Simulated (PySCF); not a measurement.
# C₂H₉FGeO: geometry relaxation

- system: C₂H₉FGeO
- method: PBE0-D3(BJ)/def2-SVPD geometry optimisation, gas phase (PySCF 2.14.0)

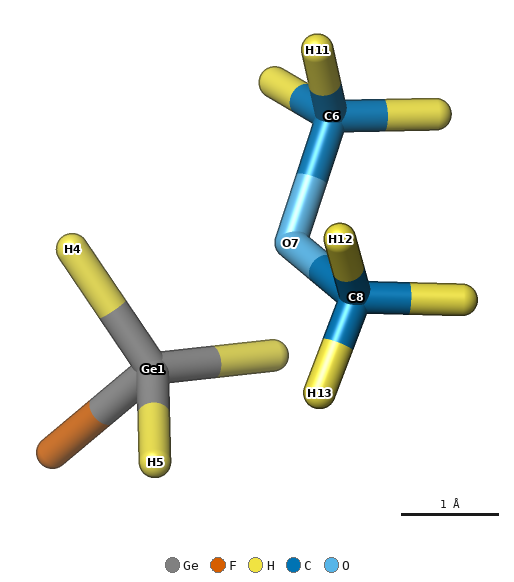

The starting structure (stick view, seen at a tilt; atoms are numbered from 1 in the order of the input). Sticks mark near contacts. Bond lengths as drawn: C–H 1.07 to 1.11 Å, C–O 1.40 to 1.41 Å, F–Ge 1.74 Å and Ge–H 1.46 to 1.51 Å.

Input file:
```
{"job": {"xc": "PBE0", "basis": "def2-SVPD", "d3": "d3bj", "grid": 2, "kind": "geom", "shake": 0.01}, "charge": 0, "multiplicity": 1, "parts": [{"atoms": "0-4", "charge": 0, "multiplicity": 1}, {"atoms": "5-13", "charge": 0, "multiplicity": 1}]}
Ge    -0.303788     0.364897     0.303436
F      1.379324     0.708208     0.013498
H     -0.277871    -1.017258     0.784185
H     -0.597754     1.440197     1.308636
H     -0.865351     0.589117    -1.084202
C     -3.322699    -0.233026     2.000166
O     -2.848659    -0.000083     0.695701
C     -3.794285    -0.309057    -0.295768
H     -2.513279     0.046217     2.695323
H     -3.567232    -1.298611     2.156795
H     -4.214343     0.364783     2.231293
H     -4.699930     0.307925    -0.173398
H     -3.372663    -0.104432    -1.262414
H     -4.114126    -1.367913    -0.230134
```

The first line tells a small driver script what to run in PySCF; the rest is the geometry in Å.

Machine: 1 CPU thread, shared host.

Launched with:
```bash
OMP_NUM_THREADS=1 python <driver script> task.json out
```

Log:
```
step   0  E = -2332.72591428  max force = 0.025077
step   1  E = -2332.72939524  max force = 0.016522
step   2  E = -2332.73018895  max force = 0.005994
step   3  E = -2332.73027038  max force = 0.000935
step   4  E = -2332.73028602  max force = 0.000511
step   5  E = -2332.73030145  max force = 0.001268
step   6  E = -2332.73032725  max force = 0.002115
step   7  E = -2332.73036670  max force = 0.002714
step   8  E = -2332.73042716  max force = 0.002340
step   9  E = -2332.73054377  max force = 0.000966
step  10  E = -2332.73068867  max force = 0.001739
step  11  E = -2332.73077614  max force = 0.002463
step  12  E = -2332.73083882  max force = 0.001437
step  13  E = -2332.73089320  max force = 0.000298
step  14  E = -2332.73090576  max force = 0.000473
step  15  E = -2332.73091757  max force = 0.000299
optimisation converged
```

Trajectory as extended XYZ (Å, eV, eV/Å), 15 of the 16 frames kept, from step=0 to step=15:
```
14
Properties=species:S:1:pos:R:3:forces:R:3 step=0 energy=-63476.70533
Ge   -0.3038    0.3649    0.3034   -0.5335   0.8800  -0.4744
F     1.3793    0.7082    0.0135    1.2285   0.1255  -0.2075
H    -0.2779   -1.0173    0.7842   -0.0900  -1.2895   0.4820
H    -0.5978    1.4402    1.3086   -0.3413   0.3032   0.4424
H    -0.8653    0.5891   -1.0842   -0.2994  -0.0229  -0.2620
C    -3.3227   -0.2330    2.0002    0.5088  -0.0963   0.0871
O    -2.8487   -0.0001    0.6957   -0.2238  -0.0463   0.0839
C    -3.7943   -0.3091   -0.2958   -0.5409  -0.2223   0.8063
H    -2.5133    0.0462    2.6953   -0.1715  -0.0314  -0.1013
H    -3.5672   -1.2986    2.1568    0.0097  -0.0085  -0.0655
H    -4.2143    0.3648    2.2313   -0.1241   0.1602  -0.0776
H    -4.6999    0.3079   -0.1734   -0.0277   0.0927   0.0153
H    -3.3727   -0.1044   -1.2624    0.4407   0.0902  -0.6554
H    -4.1141   -1.3679   -0.2301    0.1645   0.0653  -0.0733
14
Properties=species:S:1:pos:R:3:forces:R:3 step=1 energy=-63476.80005
Ge   -0.3507    0.3853    0.2615    0.6271   0.1406  -0.0685
F     1.4161    0.7015   -0.0535   -0.8496  -0.1555   0.1374
H    -0.3519   -1.0665    0.7792    0.0306   0.1689  -0.0637
H    -0.6989    1.4509    1.3229    0.0909  -0.1513  -0.1854
H    -0.9830    0.5800   -1.1325    0.1079  -0.0066   0.1973
C    -3.3058   -0.2320    2.0399   -0.1158   0.0379  -0.0354
O    -2.8819    0.0270    0.7282   -0.0002  -0.0225   0.0311
C    -3.8214   -0.3356   -0.2469    0.0736   0.0741  -0.1111
H    -2.5023    0.0677    2.7206    0.0486   0.0208   0.0230
H    -3.5221   -1.3048    2.1848    0.0120  -0.0086  -0.0009
H    -4.2155    0.3494    2.2781    0.0431  -0.0370   0.0097
H    -4.7498    0.2490   -0.1359   -0.0360   0.0142   0.0106
H    -3.3782   -0.1195   -1.2283   -0.0424  -0.0224   0.0431
H    -4.0687   -1.4086   -0.1892    0.0102  -0.0528   0.0126
14
Properties=species:S:1:pos:R:3:forces:R:3 step=2 energy=-63476.82165
Ge   -0.3512    0.3841    0.2676    0.3082   0.0229  -0.0510
F     1.3861    0.6921   -0.0542   -0.2322  -0.0481   0.0365
H    -0.3427   -1.0585    0.7809   -0.0207   0.0006   0.0081
H    -0.6787    1.4470    1.3156   -0.0236   0.0145   0.0197
H    -0.9747    0.5826   -1.1145   -0.0344   0.0056  -0.0118
C    -3.3085   -0.2295    2.0367   -0.0026   0.0044  -0.0143
O    -2.8864    0.0304    0.7245    0.0005   0.0124   0.0194
C    -3.8232   -0.3343   -0.2529   -0.0001   0.0010  -0.0016
H    -2.5003    0.0715    2.7142   -0.0017   0.0027  -0.0015
H    -3.5202   -1.3034    2.1819    0.0078  -0.0023  -0.0017
H    -4.2165    0.3483    2.2818    0.0009  -0.0041  -0.0046
H    -4.7552    0.2464   -0.1407   -0.0047  -0.0084   0.0005
H    -3.3837   -0.1198   -1.2344    0.0010   0.0029   0.0077
H    -4.0645   -1.4100   -0.1915    0.0017  -0.0040  -0.0054
14
Properties=species:S:1:pos:R:3:forces:R:3 step=3 energy=-63476.82387
Ge   -0.3446    0.3839    0.2675    0.0481   0.0062  -0.0184
F     1.3813    0.6852   -0.0585   -0.0029  -0.0063  -0.0041
H    -0.3455   -1.0572    0.7832   -0.0129  -0.0158   0.0113
H    -0.6751    1.4466    1.3162   -0.0112   0.0097   0.0136
H    -0.9800    0.5830   -1.1101   -0.0169   0.0033  -0.0063
C    -3.3092   -0.2276    2.0360    0.0087   0.0007  -0.0053
O    -2.8870    0.0353    0.7250   -0.0126   0.0042  -0.0006
C    -3.8216   -0.3334   -0.2531    0.0021  -0.0014   0.0092
H    -2.5021    0.0751    2.7141   -0.0055   0.0025   0.0012
H    -3.5174   -1.3025    2.1798    0.0048  -0.0011   0.0008
H    -4.2189    0.3474    2.2807   -0.0088  -0.0026   0.0035
H    -4.7568    0.2424   -0.1414   -0.0018  -0.0069   0.0005
H    -3.3820   -0.1162   -1.2336    0.0019   0.0056  -0.0043
H    -4.0583   -1.4105   -0.1935    0.0071   0.0019  -0.0012
14
Properties=species:S:1:pos:R:3:forces:R:3 step=4 energy=-63476.82429
Ge   -0.3399    0.3839    0.2662   -0.0211  -0.0022   0.0007
F     1.3842    0.6800   -0.0636    0.0263  -0.0011  -0.0087
H    -0.3489   -1.0573    0.7844   -0.0032  -0.0030   0.0030
H    -0.6714    1.4468    1.3159    0.0028   0.0011   0.0012
H    -0.9830    0.5838   -1.1086   -0.0016   0.0018   0.0001
C    -3.3118   -0.2261    2.0372    0.0041   0.0006  -0.0055
O    -2.8900    0.0399    0.7269   -0.0034   0.0074   0.0002
C    -3.8213   -0.3327   -0.2527    0.0020  -0.0012   0.0098
H    -2.5061    0.0785    2.7161   -0.0041   0.0040   0.0009
H    -3.5160   -1.3019    2.1799    0.0039  -0.0012  -0.0003
H    -4.2237    0.3454    2.2825   -0.0068  -0.0046   0.0022
H    -4.7596    0.2382   -0.1418   -0.0042  -0.0056  -0.0005
H    -3.3814   -0.1125   -1.2326   -0.0005   0.0051  -0.0010
H    -4.0526   -1.4110   -0.1942    0.0060  -0.0011  -0.0020
14
Properties=species:S:1:pos:R:3:forces:R:3 step=5 energy=-63476.82471
Ge   -0.3350    0.3832    0.2641   -0.0652  -0.0079   0.0156
F     1.3884    0.6691   -0.0725    0.0349   0.0006  -0.0086
H    -0.3545   -1.0575    0.7857    0.0047   0.0079  -0.0055
H    -0.6625    1.4476    1.3148    0.0142  -0.0051  -0.0087
H    -0.9864    0.5854   -1.1070    0.0107  -0.0002   0.0045
C    -3.3162   -0.2228    2.0392   -0.0022   0.0005   0.0044
O    -2.8948    0.0498    0.7305    0.0039   0.0087  -0.0022
C    -3.8205   -0.3312   -0.2508    0.0013   0.0004  -0.0027
H    -2.5140    0.0860    2.7202   -0.0019   0.0057   0.0019
H    -3.5125   -1.3006    2.1791    0.0047  -0.0007  -0.0014
H    -4.2331    0.3408    2.2850   -0.0033  -0.0065   0.0009
H    -4.7650    0.2297   -0.1412   -0.0044  -0.0043   0.0010
H    -3.3812   -0.1051   -1.2297   -0.0042   0.0036   0.0013
H    -4.0411   -1.4119   -0.1944    0.0068  -0.0026  -0.0006
14
Properties=species:S:1:pos:R:3:forces:R:3 step=6 energy=-63476.82541
Ge   -0.3286    0.3801    0.2599   -0.1088  -0.0111   0.0330
F     1.3948    0.6406   -0.0920    0.0378   0.0011  -0.0057
H    -0.3689   -1.0589    0.7876    0.0120   0.0179  -0.0161
H    -0.6401    1.4495    1.3118    0.0254  -0.0123  -0.0196
H    -0.9932    0.5890   -1.1043    0.0238  -0.0038   0.0080
C    -3.3248   -0.2139    2.0440   -0.0140  -0.0017   0.0170
O    -2.9054    0.0750    0.7384    0.0182   0.0110  -0.0025
C    -3.8179   -0.3266   -0.2466   -0.0063   0.0007  -0.0164
H    -2.5316    0.1068    2.7301    0.0014   0.0085  -0.0013
H    -3.5000   -1.2962    2.1774    0.0084   0.0018  -0.0039
H    -4.2542    0.3290    2.2906    0.0036  -0.0083  -0.0024
H    -4.7771    0.2091   -0.1385   -0.0040  -0.0030   0.0026
H    -3.3820   -0.0864   -1.2238   -0.0058   0.0028   0.0068
H    -4.0110   -1.4128   -0.1943    0.0082  -0.0037   0.0004
14
Properties=species:S:1:pos:R:3:forces:R:3 step=8 energy=-63476.82813
Ge   -0.3251    0.3567    0.2434   -0.1203   0.0001   0.0491
F     1.3995    0.4853   -0.1710   -0.0024  -0.0024   0.0139
H    -0.4570   -1.0702    0.7917    0.0112   0.0211  -0.0321
H    -0.5347    1.4516    1.2956    0.0273  -0.0211  -0.0287
H    -1.0231    0.6050   -1.0971    0.0345  -0.0122   0.0054
C    -3.3474   -0.1627    2.0656   -0.0332  -0.0038   0.0403
O    -2.9507    0.2039    0.7723    0.0489  -0.0076  -0.0048
C    -3.7969   -0.2971   -0.2262   -0.0280   0.0078  -0.0451
H    -2.6040    0.2270    2.7708    0.0113   0.0160  -0.0058
H    -3.4029   -1.2612    2.1712    0.0219   0.0084  -0.0069
H    -4.3360    0.2641    2.3125    0.0203  -0.0055  -0.0077
H    -4.8191    0.1059   -0.1181    0.0021  -0.0006   0.0080
H    -3.3918    0.0138   -1.1968   -0.0069   0.0011   0.0123
H    -3.8472   -1.4002   -0.1928    0.0134  -0.0012   0.0020
14
Properties=species:S:1:pos:R:3:forces:R:3 step=9 energy=-63476.83131
Ge   -0.3454    0.3355    0.2344   -0.0402   0.0037   0.0247
F     1.3777    0.3637   -0.2123   -0.0497   0.0012   0.0322
H    -0.5409   -1.0803    0.7907   -0.0038   0.0072  -0.0248
H    -0.4697    1.4450    1.2831    0.0051  -0.0136  -0.0140
H    -1.0451    0.6160   -1.0973    0.0177  -0.0085  -0.0039
C    -3.3421   -0.1216    2.0788   -0.0267   0.0024   0.0305
O    -2.9729    0.2926    0.7907    0.0455  -0.0294  -0.0024
C    -3.7731   -0.2719   -0.2130   -0.0340   0.0137  -0.0385
H    -2.6407    0.3256    2.7928    0.0153   0.0145  -0.0078
H    -3.3006   -1.2218    2.1723    0.0265   0.0090  -0.0045
H    -4.3664    0.2124    2.3229    0.0252  -0.0006  -0.0088
H    -4.8283    0.0311   -0.0955    0.0092  -0.0006   0.0102
H    -3.4043    0.0896   -1.1802   -0.0029   0.0006   0.0079
H    -3.7182   -1.3752   -0.1950    0.0128   0.0004  -0.0006
14
Properties=species:S:1:pos:R:3:forces:R:3 step=10 energy=-63476.83525
Ge   -0.3897    0.3165    0.2321    0.0894  -0.0100  -0.0253
F     1.3345    0.2658   -0.2209   -0.0579   0.0100   0.0363
H    -0.6316   -1.0922    0.7832   -0.0238  -0.0201  -0.0009
H    -0.4411    1.4320    1.2766   -0.0323   0.0098   0.0202
H    -1.0649    0.6235   -1.1042   -0.0147   0.0065  -0.0184
C    -3.3070   -0.0851    2.0847   -0.0080   0.0138   0.0040
O    -2.9683    0.3538    0.7946    0.0019  -0.0309   0.0022
C    -3.7444   -0.2518   -0.2063   -0.0308   0.0094  -0.0069
H    -2.6422    0.4165    2.7975    0.0151   0.0051  -0.0102
H    -3.1822   -1.1786    2.1791    0.0218   0.0033   0.0004
H    -4.3534    0.1721    2.3253    0.0193   0.0033  -0.0066
H    -4.8155   -0.0246   -0.0666    0.0146  -0.0020   0.0108
H    -3.4179    0.1485   -1.1728    0.0017   0.0016  -0.0018
H    -3.6105   -1.3483   -0.2047    0.0036   0.0003  -0.0038
14
Properties=species:S:1:pos:R:3:forces:R:3 step=11 energy=-63476.83763
Ge   -0.4126    0.3182    0.2391    0.1266  -0.0171  -0.0449
F     1.3234    0.3037   -0.1759   -0.0428   0.0022   0.0158
H    -0.6322   -1.1006    0.7711   -0.0148  -0.0334   0.0129
H    -0.4937    1.4272    1.2871   -0.0361   0.0190   0.0336
H    -1.0578    0.6190   -1.1133   -0.0214   0.0136  -0.0224
C    -3.2707   -0.0898    2.0740    0.0149   0.0121  -0.0144
O    -2.9364    0.3220    0.7734   -0.0575   0.0078   0.0114
C    -3.7485   -0.2603   -0.2135    0.0034  -0.0081   0.0166
H    -2.5871    0.4103    2.7702    0.0072  -0.0023  -0.0064
H    -3.1655   -1.1837    2.1842    0.0120   0.0001   0.0023
H    -4.3080    0.1941    2.3201    0.0046   0.0023   0.0009
H    -4.8081    0.0038   -0.0559    0.0057  -0.0030   0.0064
H    -3.4232    0.1273   -1.1853    0.0014   0.0036  -0.0101
H    -3.6499   -1.3605   -0.2109   -0.0032   0.0032  -0.0016
14
Properties=species:S:1:pos:R:3:forces:R:3 step=12 energy=-63476.83934
Ge   -0.4189    0.3084    0.2358    0.0739   0.0081  -0.0349
F     1.3170    0.2793   -0.1711   -0.0109   0.0001   0.0092
H    -0.6559   -1.1109    0.7619   -0.0168  -0.0192   0.0067
H    -0.4979    1.4148    1.2888   -0.0219   0.0021   0.0170
H    -1.0573    0.6213   -1.1183   -0.0123   0.0067  -0.0070
C    -3.2550   -0.0728    2.0747    0.0116   0.0063  -0.0235
O    -2.9448    0.3463    0.7706   -0.0164  -0.0013   0.0027
C    -3.7509   -0.2545   -0.2102    0.0134  -0.0018   0.0233
H    -2.5759    0.4447    2.7624    0.0021  -0.0008  -0.0022
H    -3.1205   -1.1635    2.1846    0.0038   0.0014   0.0019
H    -4.2960    0.1862    2.3308   -0.0055   0.0001   0.0108
H    -4.8143   -0.0152   -0.0423   -0.0103  -0.0059   0.0000
H    -3.4420    0.1424   -1.1837   -0.0059   0.0014  -0.0068
H    -3.6258   -1.3520   -0.2106   -0.0048   0.0027   0.0029
14
Properties=species:S:1:pos:R:3:forces:R:3 step=13 energy=-63476.84082
Ge   -0.4205    0.2986    0.2266   -0.0109   0.0102  -0.0007
F     1.3167    0.2493   -0.1622    0.0152  -0.0012   0.0004
H    -0.6887   -1.1215    0.7417   -0.0036   0.0080  -0.0101
H    -0.5052    1.3960    1.2904    0.0070  -0.0078  -0.0043
H    -1.0505    0.6302   -1.1282    0.0029   0.0017   0.0031
C    -3.2340   -0.0499    2.0755    0.0073   0.0028  -0.0103
O    -2.9586    0.3757    0.7663    0.0054  -0.0059  -0.0049
C    -3.7610   -0.2512   -0.2006    0.0153   0.0045   0.0089
H    -2.5577    0.4886    2.7497   -0.0027   0.0011   0.0045
H    -3.0636   -1.1357    2.1847   -0.0050  -0.0016   0.0030
H    -4.2774    0.1782    2.3508   -0.0046  -0.0006   0.0060
H    -4.8288   -0.0457   -0.0167   -0.0104  -0.0041   0.0009
H    -3.4796    0.1539   -1.1794   -0.0102  -0.0020   0.0001
H    -3.6013   -1.3441   -0.2023   -0.0057  -0.0050   0.0035
14
Properties=species:S:1:pos:R:3:forces:R:3 step=14 energy=-63476.84116
Ge   -0.4175    0.2996    0.2220   -0.0243   0.0010   0.0074
F     1.3208    0.2465   -0.1596    0.0130  -0.0002  -0.0028
H    -0.6942   -1.1213    0.7310    0.0022   0.0092  -0.0119
H    -0.5049    1.3923    1.2904    0.0094  -0.0054  -0.0070
H    -1.0449    0.6374   -1.1327    0.0044   0.0032   0.0041
C    -3.2299   -0.0462    2.0766    0.0002   0.0002  -0.0033
O    -2.9623    0.3769    0.7652    0.0113  -0.0021  -0.0039
C    -3.7677   -0.2552   -0.1955    0.0066   0.0029   0.0037
H    -2.5522    0.4955    2.7468   -0.0014   0.0016   0.0010
H    -3.0565   -1.1314    2.1879   -0.0037  -0.0006   0.0021
H    -4.2726    0.1796    2.3569   -0.0026  -0.0003   0.0036
H    -4.8355   -0.0546   -0.0054   -0.0069  -0.0032   0.0010
H    -3.4951    0.1494   -1.1771   -0.0056  -0.0026   0.0029
H    -3.6037   -1.3476   -0.1962   -0.0027  -0.0036   0.0030
14
Properties=species:S:1:pos:R:3:forces:R:3 step=15 energy=-63476.84148
Ge   -0.4159    0.3014    0.2140   -0.0154  -0.0069   0.0078
F     1.3242    0.2405   -0.1600    0.0016   0.0009  -0.0057
H    -0.7042   -1.1210    0.7105    0.0060   0.0020  -0.0080
H    -0.5001    1.3864    1.2899    0.0049  -0.0007  -0.0040
H    -1.0386    0.6523   -1.1394    0.0006   0.0058   0.0024
C    -3.2236   -0.0397    2.0799   -0.0039   0.0004   0.0091
O    -2.9658    0.3779    0.7649    0.0055   0.0016   0.0004
C    -3.7758   -0.2632   -0.1855   -0.0060  -0.0014  -0.0063
H    -2.5450    0.5085    2.7438    0.0010   0.0008  -0.0001
H    -3.0451   -1.1236    2.1959   -0.0006   0.0008   0.0008
H    -4.2659    0.1824    2.3657    0.0018   0.0011  -0.0015
H    -4.8436   -0.0712    0.0151    0.0021  -0.0003   0.0016
H    -3.5179    0.1407   -1.1713    0.0013  -0.0030   0.0020
H    -3.6038   -1.3544   -0.1845    0.0011  -0.0012   0.0014
```

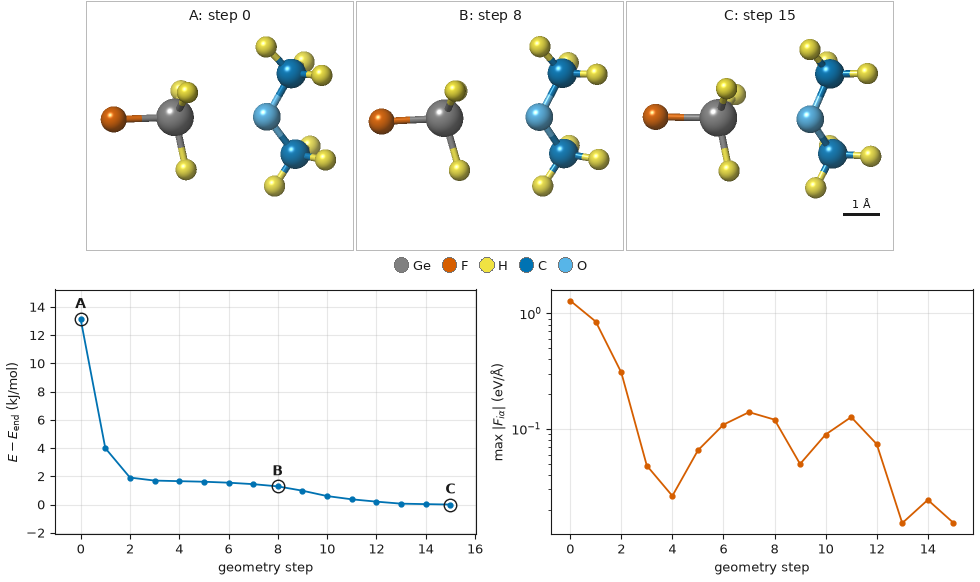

Frames of the relaxation (ball-and-stick view, seen at a tilt) above the curves, on which the letters mark them (steps are counted from 0).

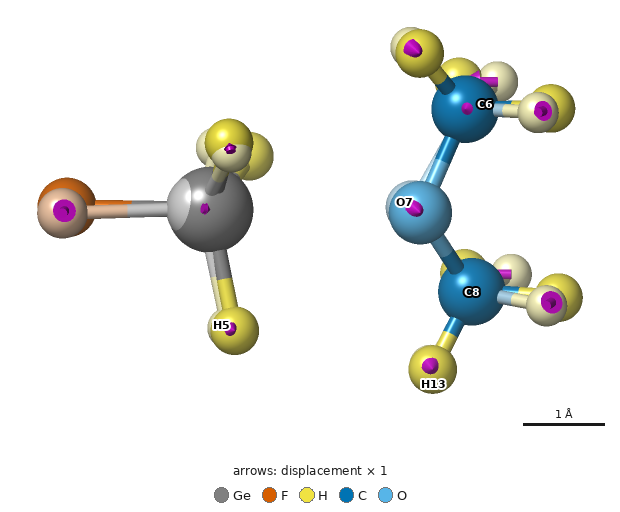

Start (faint) and end (solid) with the displacements as pink arrows, at true length (ball-and-stick view, seen at a tilt). The two geometries are laid on each other by the best rigid fit. The largest move after the best rigid fit is that of H14, 0.58 Å. Largest moves by element: H 0.58 Å, F 0.42 Å, O 0.37 Å, C 0.12 Å, Ge 0.11 Å. Among the contacts that change: Ge1–H3 1.464 → 1.534 Å, Ge1–F2 1.742 → 1.781 Å, Ge1–H4 1.501 → 1.530 Å, C8–H13 1.074 → 1.096 Å. Among the angles that change: F2–Ge1–H4 99.2° → 103.0°, H3–Ge1–H4 117.4° → 114.8°, F2–Ge1–H5 100.2° → 102.7°. After 15 geometry steps the energy has fallen by 13.1 kJ/mol. Largest force component: 1.3 eV/Å at the start, 0.015 eV/Å at the end. (Atoms are counted from 1 in the order of the input.)

Summary:

```csv
quantity,value
outcome,converged
total energy,−2332.730918 hartree
dipole moment,4.99 D
point group,C1
wall time,4.4 min
peak memory,0.89 GiB
```

Hardware: one thread of Arm Neoverse V2. The machine was shared with other jobs.
